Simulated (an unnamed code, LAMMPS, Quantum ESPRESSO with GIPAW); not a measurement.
# From local structure to NMR parameters in Si5Ba5O15

The model is a silicate glass of 25 atoms, Si5Ba5O15, relaxed by DFT.

```xyz
25
Lattice="7.5365 -0.1800 -0.0521 -0.1800 7.6362 -0.3482 -0.0521 -0.3482 7.2777" Properties=species:S:1:pos:R:3 pbc="T T T"
Si    3.5030    0.4790    1.9176
Si   -0.0308    4.4897    3.7727
Si    4.8810    5.9343    0.1516
Si    4.1705    2.6106    7.2155
Si    6.9494    2.1932    5.7638
Ba    1.8839    0.1361    5.7857
Ba    5.4185    6.6697    4.2786
Ba    3.5287    3.3829    3.9076
Ba    1.1732    4.8887    0.4298
Ba    7.4202    0.9359    1.9778
O     0.4352    6.0496    3.9259
O     3.3952    0.8414    3.4995
O     0.9667    3.6564    2.7624
O     2.7957    2.6506    6.3961
O     1.9476    7.6924    0.8405
O     3.8342    5.8884    6.1638
O     4.4630    6.8904    1.4933
O     0.1546    2.3655   -0.0578
O     7.1629    1.0611    4.6285
O     0.1108    3.7948    5.3228
O     6.4476    6.2215   -0.1109
O     4.2601    1.7943    1.1330
O     5.9050    4.2374    3.4057
O     4.5095    4.3865    0.7171
O     5.3058    2.3536    6.0313
```

Atoms are numbered through the whole cell, in this order.

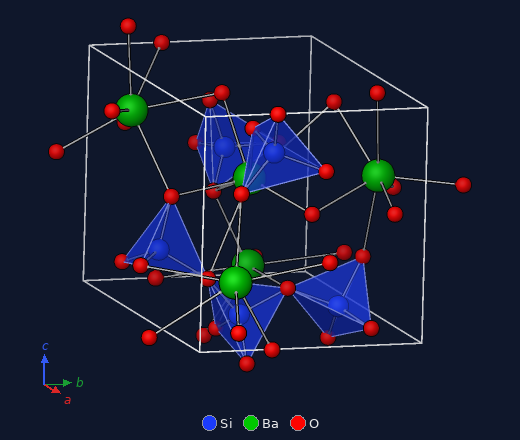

The relaxed model (silicon blue, barium green, oxygen red). Some periodic images of atoms are drawn too.

```tsv
atom	surroundings	further	mean bond (Å)	bridge angle (°)
Ba6	Ba[7]	-	2.794	-
Ba7	Ba[7]	-	2.807	-
Ba8	Ba[7]	-	2.898	-
Ba9	Ba[7]	-	2.863	-
Ba10	Ba[7]	-	2.893	-
O11	non-bridging Si-O	near 2 Ba	1.635	-
O12	non-bridging Si-O	near 3 Ba	1.626	-
O13	non-bridging Si-O	near 3 Ba	1.646	-
O14	non-bridging Si-O	near 3 Ba	1.601	-
O15	non-bridging Si-O	near 3 Ba	1.613	-
O16	non-bridging Si-O	near 3 Ba	1.638	-
O17	bridging Si-O-Si	near 2 Ba	1.687	128
O18	non-bridging Si-O	near 3 Ba	1.604	-
O19	non-bridging Si-O	near 3 Ba	1.617	-
O20	bridging Si-O-Si	near 1 Ba	1.682	126
O21	non-bridging Si-O	near 3 Ba	1.614	-
O22	bridging Si-O-Si	near 2 Ba	1.689	149
O23	non-bridging Si-O	near 2 Ba	1.633	-
O24	bridging Si-O-Si	near 1 Ba	1.670	132
O25	bridging Si-O-Si	near 1 Ba	1.667	143
```

**Question.** What NMR parameters does DFT with PBE give for these sites (GIPAW shieldings, PAW field gradients)?

σ_iso holds no macroscopic shape term. C_Q is for 17O and 137Ba.

```tsv
atom	σ_iso (ppm)	span (ppm)	C_Q (MHz)	η_Q
Ba6	5019	325	-77.1	0.68
Ba7	4844	543	57.3	0.51
Ba8	5091	428	-74.0	0.49
Ba9	5136	257	44.6	0.78
Ba10	5112	373	-93.0	0.42
O11	61.7	128.0	-2.33	0.24
O12	70.4	93.5	-2.99	0.22
O13	40.9	81.7	-3.01	0.16
O14	65.7	81.1	-2.69	0.37
O15	72.0	43.9	-3.21	0.12
O16	63.2	120.1	-3.15	0.23
O17	156.9	32.5	-4.41	0.57
O18	57.7	125.1	-2.40	0.73
O19	38.8	113.4	-2.59	0.27
O20	143.2	33.0	-4.63	0.67
O21	116.3	95.4	-2.96	0.35
O22	178.0	64.3	-5.94	0.06
O23	29.6	74.2	-2.91	0.37
O24	173.3	62.0	-5.33	0.44
O25	167.0	83.1	-5.31	0.10
```

Non-bridging oxygens have smaller couplings than bridging ones (mean P_Q 2.9 against 5.3 MHz), as their bonds to the modifiers are more ionic. The shares of structural units belong to this one small cell, cooled at 100 K/ps, and are not those of a real glass; strain and the lack of motion tend to raise C_Q of tetrahedral and modifier sites. In tests on four oxide crystals this set-up gave field gradients 4 to 9 % above those of a second PAW code at oxygen, and 6 % below at Al in corundum. Spin-orbit coupling is missing, which matters for the heavy atoms and their light neighbours. Semilocal functionals place the empty d states of Ba too low, which deshields neighbouring O and F too much. The k mesh (2×2×2, shifted) is coarse and was not converged for this cell.

Figure made from data computed with the unnamed code and Quantum ESPRESSO with GIPAW.

Wall times in the study that this comes from, which may hold more runs than are used here (PBE, BaSiO3, 25 atoms, k-mesh 2×2×2), on shared hosts:

| program | run | cutoff | hardware | wall time |
| --- | --- | --- | --- | --- |
| unnamed code | SCF and fields at the nuclei | 420 eV | 4 threads of Arm Neoverse V1 | 13 s |

Each time is that of one step. Some steps read the files of earlier runs, which need not all be listed here.

[Logs are printed without paths, hosts, clocks, repeated set-up lines and the standing remarks that a program may print on its own settings, such as how far it seeks lower states.]

[Hosts, paths, dates, database ids (printed as entryN), source tags and the programs' standing remarks are cut or masked in the printed files.]

[Where a shifted k mesh is named, it is that of the shielding runs; field gradients and relaxations by the unnamed code can have run on the unshifted mesh.]

[This study's Quantum ESPRESSO runs used a patched development version (8.0dev).]
